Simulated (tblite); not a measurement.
Geometry relaxation, with input and output: C₂H₉ClF₂O₄Si₄ (part 2 of 2)

Continued. System: C₂H₉ClF₂O₄Si₄. Method: GFN2-xTB geometry optimisation, gas phase (tblite 0.8.0). 

Geometry of the input (Å):
```
C  -1.7847  -1.9920  -0.8276
Si -1.1642  -0.3977  -0.0590
C  -2.5630  0.3417  0.9430
O  0.1261  -0.7027  0.9499
Si 1.6433  -1.3608  0.9287
F  1.5335  -2.8557  0.3620
O  2.6262  -0.4882  -0.0778
Si 2.9346  1.0955  -0.3950
Cl 4.7176  1.1421  -1.3889
O  1.8077  1.7297  -1.4162
Si 0.1950  2.0469  -1.4151
F  -0.1252  2.9993  -0.1667
O  -0.6741  0.6562  -1.2262
H  -2.0993  -2.7007  -0.0578
H  -1.0185  -2.4514  -1.4326
H  -2.6561  -1.7838  -1.4589
H  -2.9065  -0.3455  1.7191
H  -3.4231  0.5646  0.2882
H  -2.2554  1.2768  1.4296
H  2.2139  -1.3747  2.2952
H  3.0547  1.8893  0.8490
H  -0.1929  2.7307  -2.6673
```

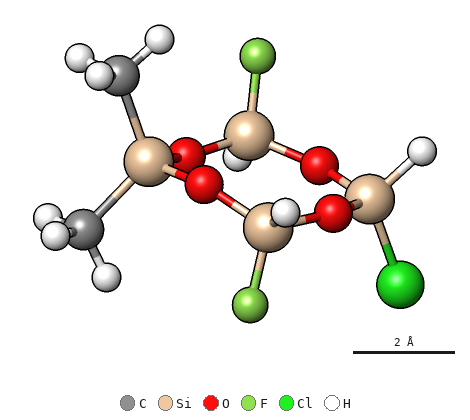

Figure 1. The geometry at step 102 of the log (ball-and-stick view, seen at a tilt).

## Trajectory as extended XYZ, continued
```
22
Properties=species:S:1:pos:R:3:forces:R:3 step=64 energy=-1270.97510
C    -1.7951   -1.9490   -1.0589   -0.0110  -0.0260  -0.0100
Si   -1.2350   -0.4623   -0.0302    0.0060  -0.0490  -0.0220
C    -2.4900    0.3335    1.1431    0.0160   0.0000  -0.0180
O     0.0290   -0.9407    0.8985   -0.0010   0.0280   0.0060
Si    1.5822   -1.2762    1.0685   -0.0100   0.0390   0.0220
F     1.9412   -2.4996    0.1023   -0.0120  -0.0180  -0.0140
O     2.5524   -0.0657    0.6414    0.0090  -0.0040  -0.0090
Si    2.9744    1.1786   -0.2966    0.0220   0.0010   0.0170
Cl    4.2561    0.5671   -1.6740   -0.0170  -0.0080   0.0100
O     1.7119    1.8058   -1.0796    0.0280   0.0140  -0.0040
Si    0.1548    1.9542   -1.4489    0.0050  -0.0130   0.0280
F    -0.3769    3.1594   -0.5374    0.0020   0.0110  -0.0030
O    -0.7142    0.6582   -1.1069   -0.0190   0.0040  -0.0020
H    -2.1561   -2.7445   -0.4150   -0.0300   0.0060  -0.0040
H    -0.9683   -2.3545   -1.6365    0.0010   0.0180  -0.0080
H    -2.5900   -1.6929   -1.7520    0.0010   0.0000   0.0170
H    -2.7668   -0.3431    1.9456   -0.0130   0.0330  -0.0040
H    -3.3947    0.6130    0.6123   -0.0010  -0.0350   0.0020
H    -2.0871    1.2397    1.5876    0.0120  -0.0200   0.0240
H     1.8418   -1.5888    2.4473    0.0110   0.0010  -0.0070
H     3.4848    2.1786    0.6150    0.0080   0.0190   0.0020
H     0.0351    2.2484   -2.8498   -0.0080  -0.0010  -0.0200
22
Properties=species:S:1:pos:R:3:forces:R:3 step=76 energy=-1270.97733
C    -1.8053   -1.9498   -1.0638    0.0000   0.0020  -0.0010
Si   -1.2330   -0.4691   -0.0329    0.0010  -0.0060   0.0160
C    -2.4886    0.3209    1.1437    0.0010  -0.0020  -0.0050
O     0.0335   -0.9314    0.8999    0.0060   0.0020   0.0050
Si    1.5867   -1.2650    1.0742    0.0040   0.0090  -0.0060
F     1.9419   -2.4832    0.0979   -0.0060   0.0060   0.0040
O     2.5577   -0.0506    0.6585   -0.0090   0.0080   0.0020
Si    2.9803    1.1871   -0.2895    0.0140  -0.0130   0.0000
Cl    4.2392    0.5397   -1.6724   -0.0070   0.0110   0.0090
O     1.7164    1.8193   -1.0676    0.0090  -0.0100   0.0080
Si    0.1598    1.9522   -1.4483    0.0080  -0.0020   0.0110
F    -0.3763    3.1678   -0.5536   -0.0080   0.0080   0.0040
O    -0.7149    0.6607   -1.1022   -0.0010  -0.0090  -0.0020
H    -2.1777   -2.7435   -0.4242   -0.0030   0.0020   0.0020
H    -0.9838   -2.3585   -1.6460    0.0000  -0.0020  -0.0060
H    -2.5992   -1.6803   -1.7525   -0.0030   0.0050  -0.0030
H    -2.7674   -0.3530    1.9476    0.0020   0.0020  -0.0080
H    -3.3941    0.5953    0.6121    0.0000  -0.0010   0.0080
H    -2.0857    1.2257    1.5914   -0.0050  -0.0070  -0.0010
H     1.8507   -1.5919    2.4493   -0.0010   0.0110  -0.0170
H     3.5064    2.1938    0.6073   -0.0040  -0.0100  -0.0120
H     0.0429    2.2331   -2.8531    0.0030  -0.0050  -0.0080
22
Properties=species:S:1:pos:R:3:forces:R:3 step=89 energy=-1270.97772
C    -1.8079   -1.9490   -1.0657   -0.0020   0.0010   0.0010
Si   -1.2338   -0.4718   -0.0307    0.0030   0.0050  -0.0010
C    -2.4910    0.3176    1.1439    0.0010  -0.0030   0.0000
O     0.0319   -0.9280    0.9059    0.0010   0.0020   0.0020
Si    1.5861   -1.2593    1.0742    0.0020   0.0010  -0.0030
F     1.9351   -2.4759    0.0942    0.0030  -0.0040   0.0010
O     2.5601   -0.0475    0.6600    0.0010   0.0040   0.0010
Si    2.9863    1.1869   -0.2899   -0.0060   0.0050  -0.0010
Cl    4.2435    0.5437   -1.6745    0.0020  -0.0020  -0.0020
O     1.7186    1.8167   -1.0634   -0.0030   0.0040   0.0020
Si    0.1619    1.9481   -1.4449    0.0020  -0.0020  -0.0040
F    -0.3784    3.1653   -0.5542    0.0040  -0.0070  -0.0050
O    -0.7132    0.6562   -1.1009    0.0040   0.0030   0.0030
H    -2.1841   -2.7427   -0.4284   -0.0030  -0.0010  -0.0010
H    -0.9887   -2.3596   -1.6500   -0.0010   0.0030   0.0020
H    -2.6007   -1.6729   -1.7533   -0.0010   0.0000  -0.0020
H    -2.7692   -0.3578    1.9464   -0.0030   0.0020   0.0000
H    -3.3969    0.5931    0.6136    0.0020  -0.0020   0.0020
H    -2.0877    1.2213    1.5932   -0.0060  -0.0030   0.0020
H     1.8550   -1.5825    2.4484   -0.0020  -0.0010   0.0000
H     3.5142    2.1948    0.6035    0.0000  -0.0030   0.0000
H     0.0484    2.2227   -2.8518    0.0020  -0.0010   0.0040
22
Properties=species:S:1:pos:R:3:forces:R:3 step=102 energy=-1270.97784
C    -1.8108   -1.9458   -1.0650    0.0010   0.0010   0.0000
Si   -1.2334   -0.4710   -0.0280    0.0000  -0.0050   0.0000
C    -2.4941    0.3141    1.1461    0.0030  -0.0010  -0.0030
O     0.0335   -0.9268    0.9072   -0.0010  -0.0010   0.0010
Si    1.5882   -1.2572    1.0737   -0.0010  -0.0020   0.0010
F     1.9383   -2.4741    0.0945    0.0010   0.0000  -0.0010
O     2.5612   -0.0445    0.6599    0.0000  -0.0010   0.0020
Si    2.9887    1.1889   -0.2907    0.0030  -0.0020  -0.0010
Cl    4.2438    0.5435   -1.6766    0.0000  -0.0010   0.0000
O     1.7212    1.8202   -1.0628    0.0000   0.0020   0.0020
Si    0.1648    1.9456   -1.4465   -0.0020   0.0010  -0.0010
F    -0.3791    3.1634   -0.5593    0.0000   0.0040   0.0000
O    -0.7096    0.6543   -1.0992   -0.0040   0.0020   0.0050
H    -2.1906   -2.7403   -0.4307   -0.0010   0.0040   0.0010
H    -0.9916   -2.3572   -1.6488   -0.0010   0.0000   0.0000
H    -2.6014   -1.6658   -1.7536    0.0010  -0.0010   0.0010
H    -2.7740   -0.3637    1.9462    0.0010   0.0000  -0.0040
H    -3.3988    0.5885    0.6131    0.0010   0.0000   0.0030
H    -2.0951    1.2176    1.5994   -0.0020  -0.0010   0.0000
H     1.8557   -1.5817    2.4479    0.0020   0.0000   0.0010
H     3.5196    2.1949    0.6028    0.0000   0.0010  -0.0010
H     0.0532    2.2164   -2.8539   -0.0010   0.0000  -0.0060
22
Properties=species:S:1:pos:R:3:forces:R:3 step=115 energy=-1270.97795
C    -1.8131   -1.9411   -1.0651   -0.0020  -0.0050  -0.0040
Si   -1.2314   -0.4703   -0.0255    0.0020  -0.0010  -0.0010
C    -2.4967    0.3075    1.1478    0.0000   0.0000   0.0010
O     0.0353   -0.9301    0.9079    0.0010  -0.0010   0.0020
Si    1.5908   -1.2570    1.0753    0.0010  -0.0010   0.0010
F     1.9439   -2.4729    0.0957   -0.0010   0.0000   0.0000
O     2.5610   -0.0419    0.6618   -0.0010   0.0010   0.0010
Si    2.9898    1.1896   -0.2906   -0.0020   0.0010   0.0020
Cl    4.2407    0.5392   -1.6776    0.0010  -0.0010  -0.0050
O     1.7220    1.8254   -1.0586    0.0000  -0.0010  -0.0010
Si    0.1669    1.9480   -1.4489    0.0000   0.0010  -0.0010
F    -0.3775    3.1743   -0.5740   -0.0010   0.0010  -0.0030
O    -0.7087    0.6605   -1.0908   -0.0020   0.0020  -0.0020
H    -2.1999   -2.7324   -0.4312   -0.0010  -0.0030   0.0030
H    -0.9964   -2.3587   -1.6475    0.0070   0.0000   0.0000
H    -2.6008   -1.6566   -1.7551   -0.0030   0.0040  -0.0030
H    -2.7784   -0.3754    1.9427   -0.0010   0.0000   0.0010
H    -3.3998    0.5821    0.6122   -0.0010   0.0010   0.0030
H    -2.1024    1.2096    1.6074    0.0010   0.0000   0.0020
H     1.8614   -1.5814    2.4489   -0.0030   0.0010   0.0000
H     3.5249    2.1957    0.6000    0.0010   0.0010   0.0030
H     0.0578    2.2055   -2.8594    0.0010   0.0000   0.0020
22
Properties=species:S:1:pos:R:3:forces:R:3 step=128 energy=-1270.97803
C    -1.8129   -1.9389   -1.0674    0.0000   0.0010  -0.0020
Si   -1.2320   -0.4700   -0.0237   -0.0050  -0.0030  -0.0050
C    -2.4976    0.3028    1.1528    0.0020   0.0000   0.0010
O     0.0358   -0.9312    0.9070   -0.0040   0.0020   0.0030
Si    1.5913   -1.2557    1.0766    0.0010  -0.0010  -0.0020
F     1.9467   -2.4699    0.0961    0.0010  -0.0060  -0.0030
O     2.5610   -0.0395    0.6661    0.0020   0.0030  -0.0010
Si    2.9898    1.1895   -0.2896    0.0060   0.0010  -0.0050
Cl    4.2346    0.5358   -1.6817   -0.0060   0.0030   0.0090
O     1.7211    1.8266   -1.0549    0.0010   0.0000   0.0030
Si    0.1677    1.9483   -1.4523    0.0020   0.0020   0.0020
F    -0.3775    3.1842   -0.5919   -0.0020   0.0020   0.0030
O    -0.7119    0.6664   -1.0843   -0.0010  -0.0010  -0.0050
H    -2.2054   -2.7299   -0.4363    0.0010   0.0040  -0.0010
H    -0.9944   -2.3588   -1.6460    0.0020   0.0040   0.0020
H    -2.5960   -1.6504   -1.7611    0.0010  -0.0020   0.0000
H    -2.7803   -0.3841    1.9438   -0.0020   0.0000   0.0010
H    -3.4002    0.5818    0.6187    0.0010  -0.0010   0.0020
H    -2.1023    1.2018    1.6177    0.0010   0.0010   0.0020
H     1.8587   -1.5803    2.4505    0.0020  -0.0020   0.0070
H     3.5294    2.1945    0.6003   -0.0020  -0.0030  -0.0060
H     0.0640    2.1966   -2.8647    0.0000  -0.0040  -0.0050
22
Properties=species:S:1:pos:R:3:forces:R:3 step=141 energy=-1270.97817
C    -1.8109   -1.9320   -1.0735    0.0010   0.0000   0.0000
Si   -1.2348   -0.4668   -0.0220    0.0010   0.0000   0.0000
C    -2.4979    0.2956    1.1640    0.0000   0.0000   0.0000
O     0.0354   -0.9305    0.9046   -0.0010  -0.0010   0.0020
Si    1.5904   -1.2544    1.0792   -0.0010   0.0000  -0.0010
F     1.9501   -2.4675    0.0984   -0.0010  -0.0010   0.0010
O     2.5599   -0.0364    0.6724    0.0010  -0.0010   0.0010
Si    2.9886    1.1891   -0.2879   -0.0010   0.0000   0.0010
Cl    4.2227    0.5282   -1.6855    0.0000  -0.0010   0.0000
O     1.7171    1.8314   -1.0436    0.0000   0.0010   0.0000
Si    0.1680    1.9486   -1.4585    0.0000   0.0010  -0.0010
F    -0.3807    3.1994   -0.6225   -0.0030   0.0000   0.0000
O    -0.7194    0.6757   -1.0777    0.0010   0.0000   0.0000
H    -2.2131   -2.7220   -0.4474    0.0000  -0.0010  -0.0030
H    -0.9865   -2.3535   -1.6425    0.0010  -0.0010   0.0000
H    -2.5847   -1.6410   -1.7765    0.0000   0.0010   0.0020
H    -2.7819   -0.4006    1.9465   -0.0010   0.0000   0.0000
H    -3.4002    0.5838    0.6344    0.0000   0.0000   0.0000
H    -2.0998    1.1874    1.6404    0.0010   0.0000   0.0000
H     1.8543   -1.5805    2.4538    0.0010   0.0010  -0.0020
H     3.5372    2.1940    0.5959    0.0000   0.0000   0.0000
H     0.0758    2.1714   -2.8762    0.0000   0.0010  -0.0010
```

## Summary

```json
{"quantity": "outcome", "value": "converged"}
{"quantity": "total energy", "value": "−1270.9782 eV"}
{"quantity": "hardware", "value": "1 CPU thread, shared host"}
{"quantity": "wall time", "value": "2.7 s"}
{"quantity": "peak memory", "value": "1.7 GiB"}
```

Hardware used: one thread of Intel Xeon 6975P-C. The machine was shared with other jobs.
